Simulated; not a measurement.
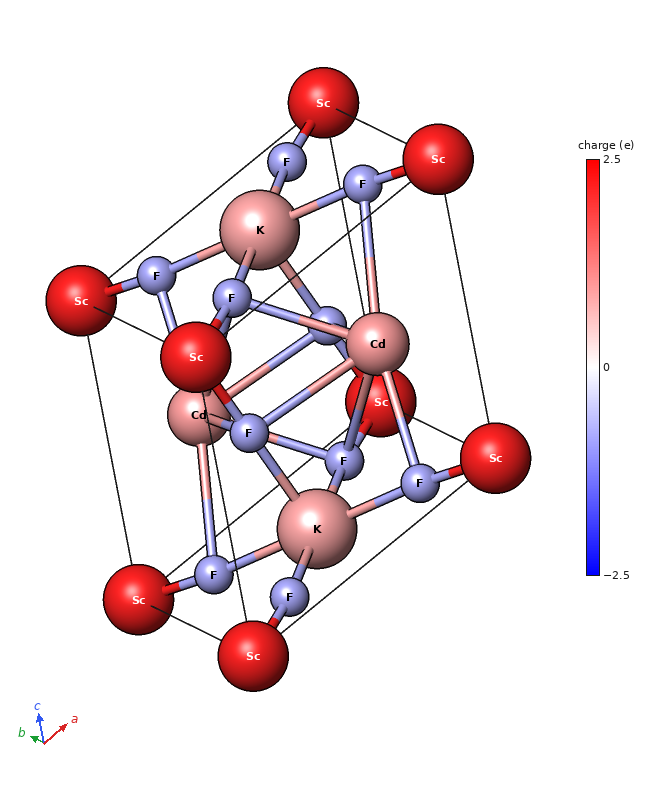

View slightly off an axis, drawn as a ball-and-stick model. The parallelepiped is the simulation cell. The atoms of this KScCd2F6 cell are coloured by their Bader charge.

The calculation used DFT, PAW plane waves, r2SCAN, with a cutoff energy of 500 eV, a 5×5×6 grid in reciprocal space, cold smearing of 0.018 eV, no spin polarisation. The pressure of the cell is 22 GPa.

Question: Describe the charge distribution among the elements.

Answer: Most positive: Sc; most negative: F. Charges: about K +0.8 e; Sc +2.2 e; Cd +0.9 e; F -0.8 e.

The structure is a generated cell, made by putting these elements into a known structure type (the compound may or may not exist in this form); no relaxation was done. An electronic-structure calculation with the program was run on it.

At this level of theory the cell isn't at rest (compressed, at 22 GPa and force components up to 3.4 eV/Å), so its distances can differ from those at equilibrium, the more so the softer the solid.

Time and hardware: the run behind this (10 atoms in its input) took 2 min on one thread (processor not recorded). The program was a development build.
